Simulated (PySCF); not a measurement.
# C$_{2}$H$_{10}$BO$_{3}$Si$_{2}$ (doublet): what the fields show

```xyz
18

C    -1.6678    1.2407   -0.6375
O    -1.0638   -0.0170   -0.5054
C    -1.3328   -0.6643    0.7323
Si   -0.0384   -2.0736    0.7391
Si    1.5308   -0.9966   -0.5615
B     1.7044    1.1824    0.2996
O     1.2628    1.2989    1.4339
O     2.2839    1.6828   -0.8069
H    -1.3430    1.9146    0.1646
H    -2.7614    1.1566   -0.6105
H    -1.3580    1.6442   -1.6007
H    -2.3822   -0.9769    0.7707
H    -1.1620    0.0331    1.5590
H     0.2902   -2.4278    2.1276
H    -0.6785   -3.2832    0.1903
H     1.2825   -0.7818   -1.9909
H     2.9074   -1.5378   -0.5251
H     2.5170    2.6120   -0.7902
```

Geometry: GFN2-xTB.

Computed with UKS B3LYP, pcH-1 on B C H O Si, non-relativistic, mean-field spin-orbit, GIAO in PySCF.

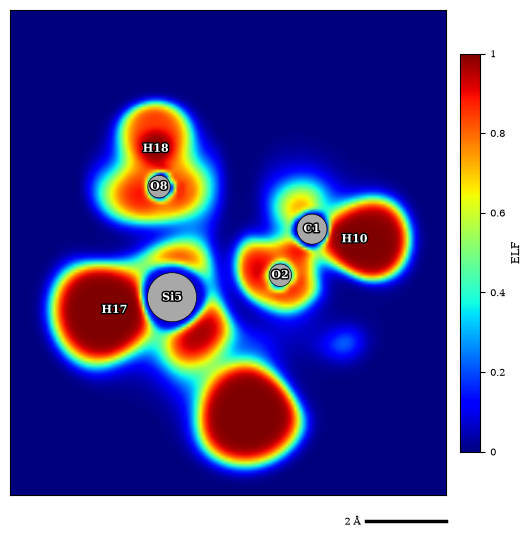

Figure 1. Electron localisation function on the plane of atoms O2, C1 and H10. Grey discs cover the atomic cores.

What do the fields say about this system?

Atoms in the plane: C, O, Si and H. C–O (1.40 Å): the ELF peaks at about 0.90 between the atoms: a shared but strongly polarised pair. O–H (0.96 Å): the ELF climbs to about 1 towards the hydrogen, as it does in any bond to H (an ordinary covalent bond to hydrogen). C–H (1.10 Å): the ELF climbs to about 1 towards the hydrogen: an ordinary covalent bond to hydrogen. The ELF also peaks beside O8, away from the bonds: non-bonding electrons, paired or unpaired.

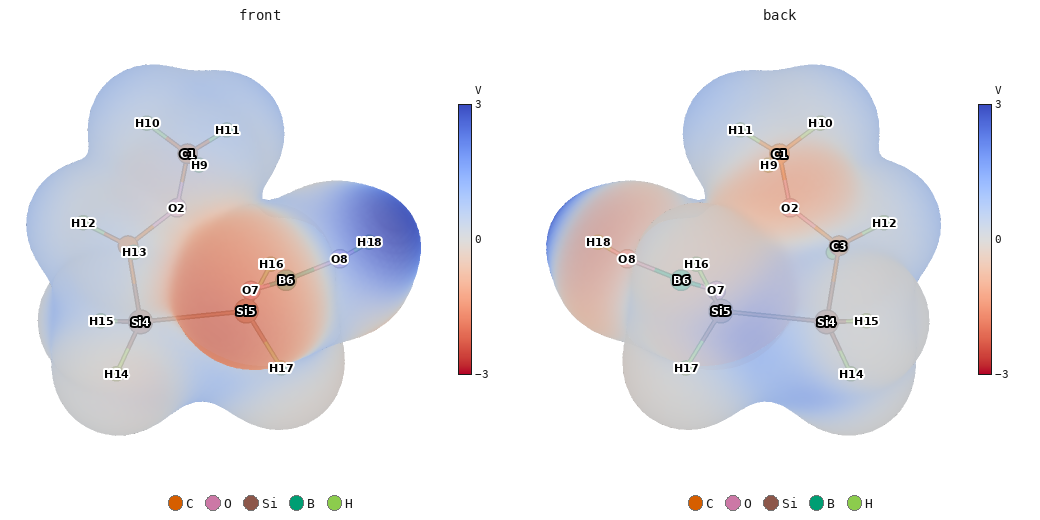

Figure 2. The molecular electrostatic potential painted on the density surface at 0.002 e/bohr³, seen from the front and from behind; the colour scale runs from red (negative) to blue (positive).

Where is the surface potential most negative and most positive?

The most negative region (about −1.8 V, or −42 kcal/mol for a unit charge) lies over O7, the most positive (about +2.9 V, or +67 kcal/mol for a unit charge) over H18. O7 is a likely acceptor of a hydrogen bond.

The PySCF run behind this (18 atoms in its input) took 2.9 min on one thread of Arm Neoverse V1, with a peak memory of 1.1 GiB. The host was shared with other jobs.
